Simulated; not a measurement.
# Single-point calculation of Si2N

System: Si2N (6 atoms in the cell).
Method: DFT PBE, scalar-relativistic, plane waves, PAW, no spin polarisation.

The structure was made by swapping elements on the sites of another compound; it need not be a known phase. It belongs to a series of runs on one base structure; here: Th2Ag type (I4/mcm, No. 140). Figures and captions count atoms from 1; the log counts them from 0 in places.

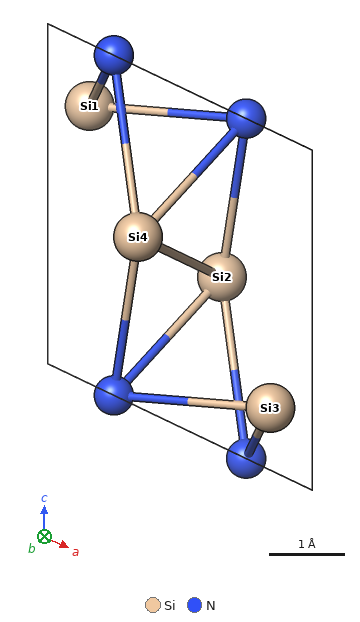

**Figure 1.** The structure (ball-and-stick view of the cell of the calculation, along the b axis; atoms are numbered from 1 in the order of the input).

## Key numbers

- outcome: converged
- space group (tolerance 0.01 Å): I4/mcm (140)
- electrons treated: 26
- free energy: −3302.8530 eV
- Fermi energy: 9.580 eV
- gap on the k-point mesh: none (metallic)
- pressure: −7.94 GPa
- largest force (length of the vector): 0.392 eV/Å
- hardware: 1 thread of Intel Xeon (Granite Rapids), 192 GiB of memory available, shared host
- wall time: 1.3 s
- peak memory: 0.35 GiB

## The input
```yaml
crystal:
  lattice:
    - [-2.9240121976, 2.9240121976, 2.2510772339]
    - [2.9240121976, -2.9240121976, 2.2510772339]
    - [2.9240121976, 2.9240121976, -2.2510772339]
  atoms:
    - { symbol: Si, position: [0.1585, 0.6585, 0.817] }
    - { symbol: Si, position: [0.6585, 0.8415, 0.5] }
    - { symbol: Si, position: [0.8415, 0.3415, 0.183] }
    - { symbol: Si, position: [0.3415, 0.1585, 0.5] }
    - { symbol: "N", position: [0.75, 0.75, 0.0] }
    - { symbol: "N", position: [0.25, 0.25, 0.0] }
basis:
  ecutwfc: 420
kpoints:
  mp_grid: { grid: [6, 6, 6] }
hamiltonian:
  xc: pbe
scf:
  occupations: { method: gaussian, width: 0.1 }
  lower_state_search: "off"
output:
  forces: true
  stress: true
  eigenvalues: true
```

Launched with:
```bash
dft run input.yaml --threads 1 --pin off --max-ram 2560MiB --backend cpu --events-out ev --progress --plain --runs-dir out
```

## What the program printed
```
Engine: dft, x86_64-unknown-linux-gnu
Pseudopotentials: kind: paw
Pseudopotential: Si, paw, valence charge 4, recommended cutoff 420 eV (normal), Si.paw
Pseudopotential: N, paw, valence charge 5, recommended cutoff 420 eV (normal), N.paw
Functional definition: PBE
  parameter kappa = 0.804
  parameter beta = 0.06672455060314922
  exchange = pbe_x(kappa = kappa, mu = beta*pi^2/3)
  correlation = pbe_c(beta = beta)
Crystal: 6 atoms, lattice volume = 76.985 Å³
Basis set: ecut = 420 eV, 1495 PW (Γ), exchange–correlation on 64×64×64 points (8 copies of the dense FFT grid, shifted against one another)
Bands: 19, of which v1, the nominal top of the filled ones, is band 13 counted from 1 (12 counted from 0)
Symmetry: 16 space group operations
Space group: I4/mcm (ITA 140), of the structure as read, at distance tolerance 4.3e-5 Å
k-points: 30 of 216
Non-local potential: Si, projectors of the file, l = 0: 2, l = 1: 2, l = 2: 2
Non-local potential: N, projectors of the file, l = 0: 2, l = 1: 2, l = 2: 1
PAW form: soft (Blöchl's): semilocal exchange-correlation on the pseudo side does not see the compensation charge
PAW one-centre angular grid: Si, 110 points (default); XC on 64 Gauss nodes
PAW one-centre angular grid: N, 110 points (default); XC on 64 Gauss nodes
Initial density: superposition of atomic densities (neutral atoms: chi_scale 0, normalization atom), corrected by the library's trained network
Initial wavefunctions: pseudopotential atomic-orbital guess
Functional: x = pbe(κ = 0.804, μ = 0.2195149727645171), c = pbe(β = 0.06672455060314922)
SCF iter   1: F=—  HF=-3302.855486 eV  |F-HF|=—  |Δ(HF+E_count)|=         —  Δρ=5.41e-3  dr2=1.78e-2  ethr=1.77e-3  ⟨swp⟩=5.3  Hψ=2962  notcnv=0
preconditioner: auto → Kerker (q_TF=auto, 2.277 Å⁻¹)  [metal: Δε(μ)=0.049 eV  Ē_g=8.426 eV  σ=0.100 eV  W_gap=0.27  n_scr=16 (ndim 8)  ℏωp=21.6 eV  f_vac=0.000  D(μ)=4.14/eV (n_scr^D=38)]
SCF iter   2: F=—  HF=-3302.853525 eV  |F-HF|=—  |Δ(HF+E_count)|=   1.96e-3  Δρ=2.31e-3  dr2=3.90e-3  ethr=6.85e-5  ⟨swp⟩=1.0  Hψ=810  notcnv=0
SCF iter   3: F=—  HF=-3302.853006 eV  |F-HF|=—  |Δ(HF+E_count)|=   5.19e-4  Δρ=4.95e-4  dr2=1.50e-4  ethr=1.50e-5  ⟨swp⟩=1.8  Hψ=740  notcnv=0
SCF iter   4: F=—  HF=-3302.852983 eV  |F-HF|=—  |Δ(HF+E_count)|=   2.27e-5  Δρ=6.41e-5  dr2=2.97e-6  ethr=5.75e-7  ⟨swp⟩=2.2  Hψ=872  notcnv=0
SCF iter   5: F=—  HF=-3302.852980 eV  |F-HF|=—  |Δ(HF+E_count)|=   3.40e-6  Δρ=1.36e-5  dr2=1.04e-7  ethr=1.14e-8  ⟨swp⟩=2.0  Hψ=845  notcnv=0
SCF iter   6: F=-3302.852980 eV  HF=-3302.852980 eV  |F-HF|=1.08e-9  |Δ(HF+E_count)|=   1.39e-8  Δρ=1.88e-6  dr2=2.76e-9  ethr=3.85e-10  ⟨swp⟩=6.7  Hψ=2476  notcnv=0
SCF 1 converged in 6 iterations: F = -3302.852980 eV  dr2 = 2.76e-9
  greatest PAW one-centre occupation: 0.848 electrons in one spin orbital (limit 2), on the N atom at site 5 (counted from 0), in its partial waves of l = 0
```

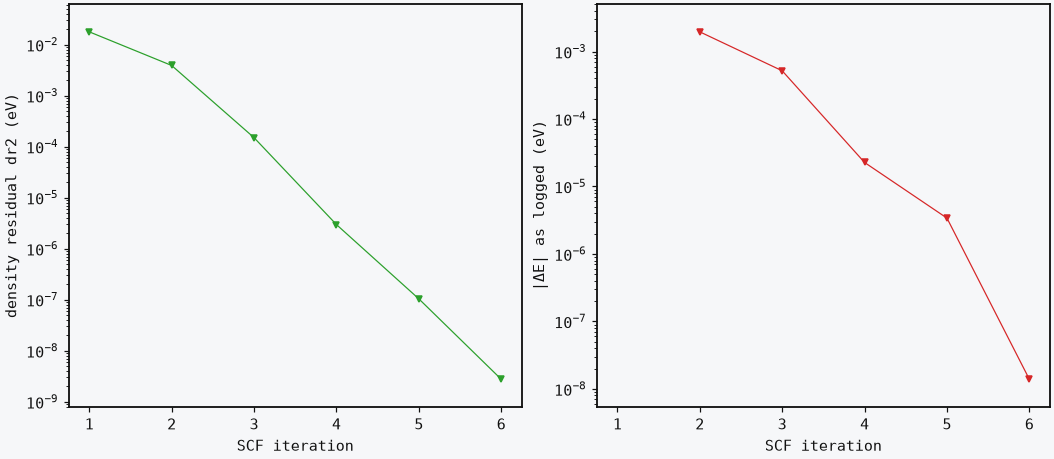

**Figure 2.** Convergence of the self-consistent field: density residual dr2 and size of the energy change against the SCF iteration. The residual falls at every step.

```
SCF converged after 6 iterations
Free energy (F): -3302.852980 eV
Harris-Foulkes:  -3302.852980 eV  (|F-HF|=1.08e-9)
Internal energy: -3302.830988 eV  (E = F + TS)
E sigma→0 (E₀):  -3302.841984 eV
Entropy (-TS):   -0.021992 eV (-3.665 meV/atom)
Fermi energy:    9.580340 eV
--- Per-component energies (eV) ---
  E_band       = 85.852577
  E_kinetic    = 400.583759
  E_local      = -427.606273  (includes V_loc(G=0)·N_el)
  E_nonlocal   = 195.076467
  E_hartree    = 146.960799
  E_xc         = -337.967115
  E_vxc        = -335.557579  (∫ρ·V_xc dr)
  E_paw        = -2298.192072  (= ΣΔE_a)
  E_vpaw       = -40.566415  (= ΣTr[D̂ρ^β])
  E_aug_tail   = 0.000188  (compensation charges beyond the density's cutoff)
  E_ewald      = -981.686742
  E_smearing   = -0.021992  (= −TS)
  E_closure    = -0.000000  (closes the sum)
  Σ components = -3302.852980   (vs F -3302.852980, Δ=0.00e0)
--- Forces (eV/Å), atoms counted from 1 ---
  atom   1  Si     0.27701823     0.27701823     0.00000000
  atom   2  Si    -0.27701823     0.27701823     0.00000000
  atom   3  Si    -0.27701823    -0.27701823    -0.00000000
  atom   4  Si     0.27701823    -0.27701823     0.00000000
  atom   5  N      0.00000000     0.00000000     0.00000000
  atom   6  N      0.00000000     0.00000000     0.00000000
  max |Σ_I F_I| component: 5.55e-17 eV/Å
--- Stress (GPa, compression-positive) ---
      -10.200753       0.000000       0.000000
        0.000000     -10.200753       0.000000
        0.000000       0.000000      -3.418243
  P = ⅓ Tr σ = -7.9399 GPa (-79.399 kbar)
--- Band table (eV; the first three rows and the last of 30) ---
  k-point 0: bands = ["-7.1231", "-2.8308", "-0.4923", "2.8353", "2.8353", "3.2900", "3.7646", "4.9938", "4.9938", "6.6056", "7.2183", "7.2183", "7.2837", "8.9595", "10.0354", "10.0354", "11.7667", "12.2986", "12.4488"]
  k-point 1: bands = ["-7.0033", "-2.8736", "-0.9829", "2.2270", "2.9514", "3.1507", "4.6360", "5.1346", "5.3516", "6.0272", "7.3068", "7.5766", "7.9839", "8.6054", "9.0924", "11.6179", "11.7739", "11.8230", "12.4720"]
  k-point 2: bands = ["-6.7243", "-2.9556", "-1.9371", "2.3165", "2.7750", "3.4340", "4.1711", "4.8644", "5.6662", "6.3349", "7.1240", "8.3045", "9.3187", "9.3668", "9.9255", "10.4092", "11.7864", "12.6468", "13.3031"]
  k-point 29: bands = ["-6.1586", "-3.1989", "-0.5968", "-0.5968", "-0.0699", "1.6376", "5.8117", "6.9312", "7.0587", "7.0587", "9.6487", "9.6487", "10.1649", "11.0367", "11.1330", "11.4488", "11.4488", "11.8278", "14.4752"]
```

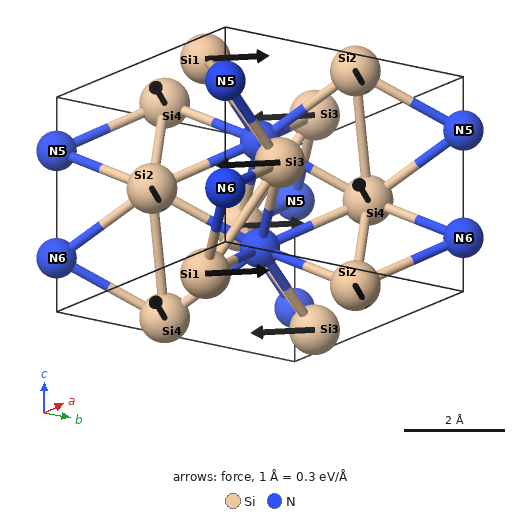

**Figure 3.** Forces on the atoms as black arrows (ball-and-stick view of the cell 2 times as large as that of the calculation, set on its symmetry axes, seen at an oblique angle; atoms are numbered from 1 in the order of the input). The largest act on all 4 Si atoms (0.39 eV/Å). The geometry is not a stationary point of this energy.

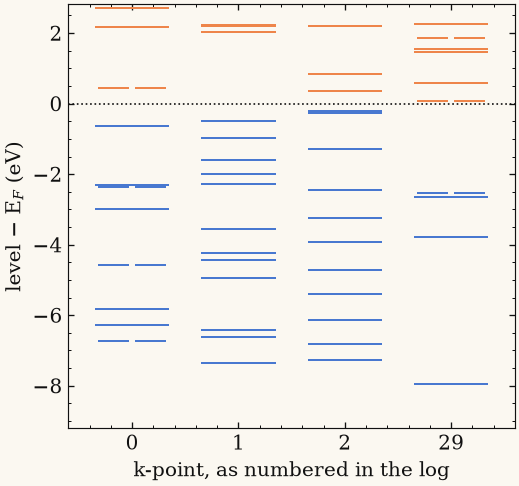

**Figure 4.** Kohn–Sham levels near the Fermi level (dotted) at the few k-points that the log prints; levels within 0.02 eV of each other stand side by side. The system is metallic on the full mesh.
